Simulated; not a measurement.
Single-point calculation of Pt$_{2}$HS$_{4}$ (part 1 of 2)

System: Pt$_{2}$HS$_{4}$ (slab, 14 atoms in the cell).
Method: DFT PBE+D3(BJ), scalar-relativistic, plane waves, PAW, PAW set soft_1, no spin polarisation.

Figures and captions count atoms from 1; the log counts them from 0 in places.

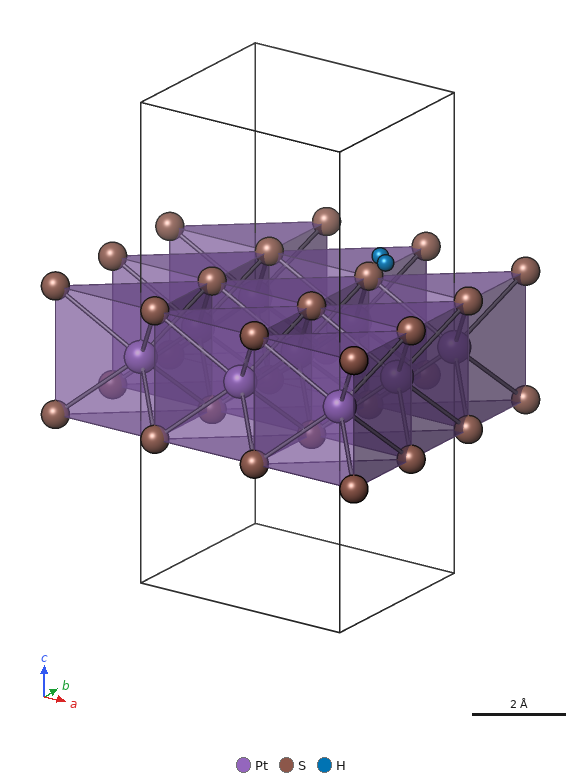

**Figure 1.** The structure as given in the input (polyhedral view of the cell of the calculation, with the vacuum cut short, seen slightly off an axis; polyhedra are completed across the faces of the cell). An atom can appear more than once, as a periodic image.

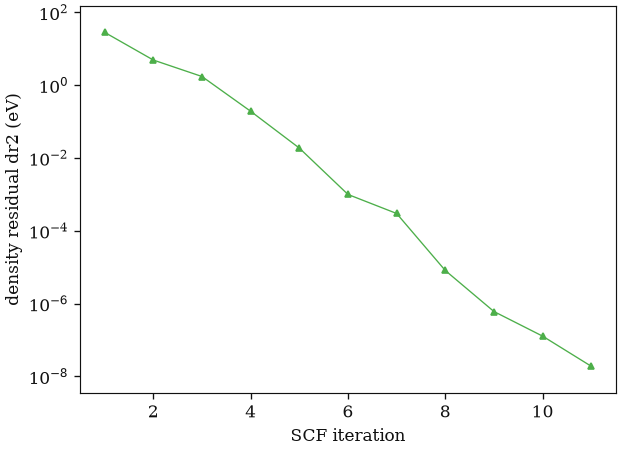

**Figure 2.** Convergence of the self-consistent field: density residual dr2 against the SCF iteration. The residual falls at every step.

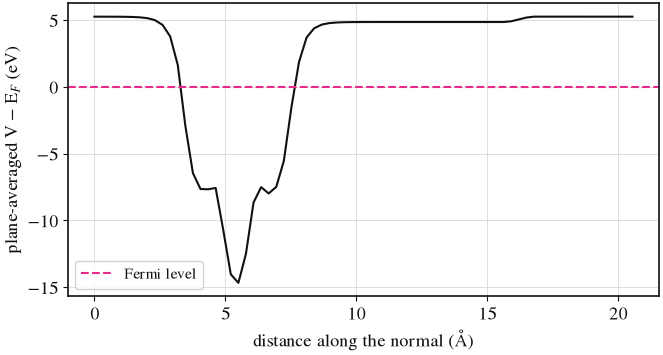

**Figure 3.** Plane average of the electrostatic potential energy of an electron across the cell, from the Fermi level. The vacuum level lies 4.85 eV above the Fermi level on the upper side and 5.25 eV on the lower.

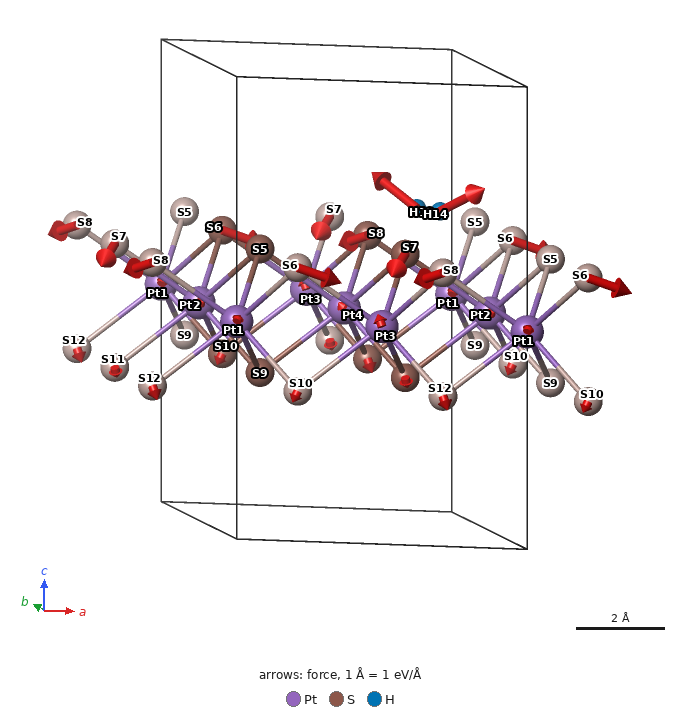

**Figure 4.** Forces on the atoms as red arrows (ball-and-stick view of the cell of the calculation, with the vacuum cut short, seen slightly off an axis; neighbours outside the cell are drawn fainter; atoms are numbered from 1 in the order of the input); the smallest are left out. The largest act on H13 (1.63 eV/Å); H14 (1.61 eV/Å); S6, S7 (1.12 eV/Å); S8 (1.01 eV/Å). The geometry is not a stationary point of this energy.

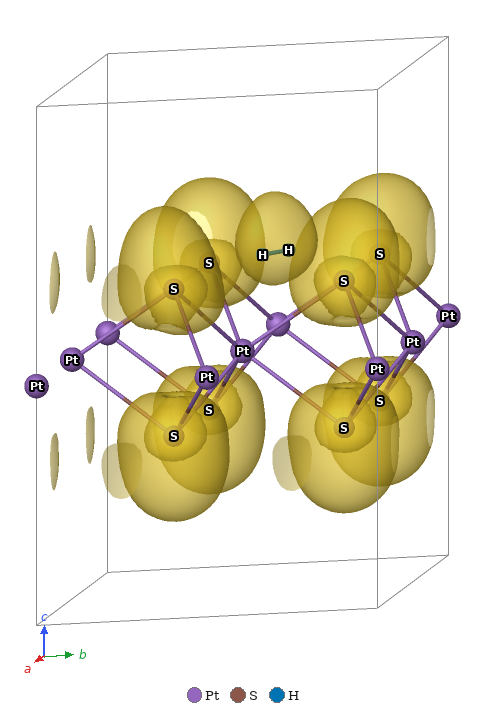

**Figure 5.** Isosurface of the ELF at 0.7 (yellow), seen slightly off an axis. Core shells and regions of very low density are left out. Sticks mark near contacts. Profiles from the grid: H–H (0.75 Å): the ELF is about 1 at the midpoint; a covalent bond by its length. Pt–S (2.43 Å): the ELF is about 0.40 at the midpoint. Core electrons are frozen (PAW), so the fields are smoothed inside the atomic spheres.

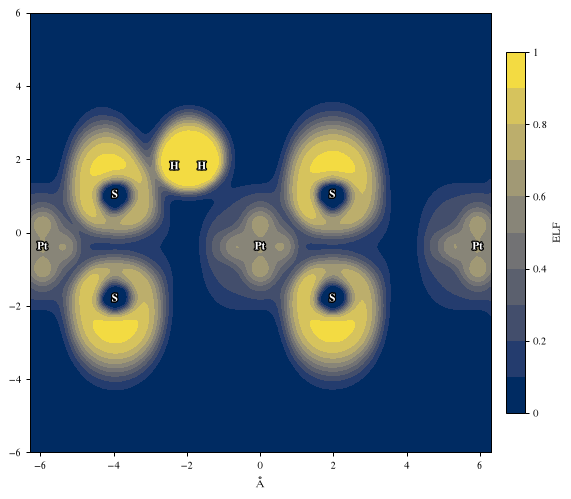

**Figure 6.** ELF on the (110) plane of the calculation cell, a cut from vacuum to vacuum. Atoms in the plane: Pt, S and H. Pt–S (2.43 Å): the ELF is about 0.40 at the midpoint. The strong features right at Pt lie inside the PAW spheres (semicore, d or f shells) and say nothing about bonding.

The input that produced these results follows, with the program's output.

**Input**
```yaml
crystal:
  lattice:
    - [6.8569277558, 0.0, 0.0]
    - [-3.4284638779, 5.9382736284, 0.0]
    - [0.0, 0.0, 20.8345022645]
  atoms:
    - { symbol: Pt, position: [0.0, 0.0, 0.2600134653] }
    - { symbol: Pt, position: [0.0, 0.5, 0.2600134653] }
    - { symbol: Pt, position: [0.5, 0.0, 0.2600134653] }
    - { symbol: Pt, position: [0.5, 0.5, 0.2600134653] }
    - { symbol: S, position: [0.1666666667, 0.3333333333, 0.3280377029] }
    - { symbol: S, position: [0.1666666667, 0.8333333333, 0.3280377029] }
    - { symbol: S, position: [0.6666666667, 0.3333333333, 0.3280377029] }
    - { symbol: S, position: [0.6666666667, 0.8333333333, 0.3280377029] }
    - { symbol: S, position: [0.1666666667, 0.3333333333, 0.1919892277] }
    - { symbol: S, position: [0.1666666667, 0.8333333333, 0.1919892277] }
    - { symbol: S, position: [0.6666666667, 0.3333333333, 0.1919892277] }
    - { symbol: S, position: [0.6666666667, 0.8333333333, 0.1919892277] }
    - { symbol: H, position: [0.8017585, 0.6982415, 0.3649956293] }
    - { symbol: H, position: [0.8649081666, 0.6350918334, 0.3649956293] }
basis:
  ecutwfc: 420
kpoints:
  mp_grid: { grid: [6, 6, 1] }
hamiltonian:
  xc: pbe
  pseudopotentials: { kind: paw, paw: { folder: soft_1 } }
  dispersion: d3bj
scf:
  occupations: { method: gaussian, width: 0.1 }
output:
  forces: true
  eigenvalues: true
  write_density: true
  write_potential: true
  elf: true
  volumetric_format: npy
efield:
  axis: 3
  dipole_correction: true
  ramp_width: 0.04
```

Run as:
```bash
dft run input.yaml --threads 2 --pin off --max-ram 6144MiB --backend cpu --events-out ev --progress --plain --runs-dir out
```

**Log**
```
Engine: dft, x86_64-unknown-linux-gnu
Pseudopotentials: kind: paw
Pseudopotential: Pt, paw, valence charge 18, recommended cutoff 420 eV (normal), [file]
Pseudopotential: S, paw, valence charge 6, recommended cutoff 420 eV (normal), [file]
Pseudopotential: H, paw, valence charge 1, recommended cutoff 420 eV (normal), [file]
Functional definition: PBE
  parameter kappa = 0.804
  parameter beta = 0.06672455060314922
  exchange = pbe_x(kappa = kappa, mu = beta*pi^2/3)
  correlation = pbe_c(beta = beta)
Crystal: 14 atoms, lattice volume = 848.346 Å³
Basis set: ecut = 420 eV, 16605 PW (Γ), exchange–correlation on 96×96×288 points (8 copies of the dense FFT grid, shifted against one another)
Bands: 75, of which v1, the nominal top of the filled ones, is band 61 counted from 1 (60 counted from 0)
Symmetry: 2 space group operations
Space group: Cm (ITA 8), of the structure as read, at distance tolerance 9.5e-5 Å
k-points: 13 of 36 (time reversal used)
Non-local potential: Pt, projectors of the file, l = 0: 3, l = 1: 2, l = 2: 2, l = 3: 1
Non-local potential: S, projectors of the file, l = 0: 2, l = 1: 2, l = 2: 1
Non-local potential: H, projectors of the file, l = 0: 2, l = 1: 1
PAW form: soft (Blöchl's): semilocal exchange-correlation on the pseudo side does not see the compensation charge
PAW one-centre angular grid: Pt, 590 points (default); XC on 64 Gauss nodes
PAW one-centre angular grid: S, 110 points (default); XC on 64 Gauss nodes
PAW one-centre angular grid: H, 110 points (default); XC on 64 Gauss nodes
Initial density: superposition of atomic densities (neutral atoms: chi_scale 0, normalization atom)
Initial wavefunctions: pseudopotential atomic-orbital guess
Functional: x = pbe(κ = 0.804, μ = 0.2195149727645171), c = pbe(β = 0.06672455060314922)
```

The PBE+D3(BJ) single point behind this (14 atoms in its input) needed 26 s on 2 threads of Intel Xeon 6975P-C (Granite Rapids), with a peak memory of 1.5 GiB. The host was shared, and the program was a development build.
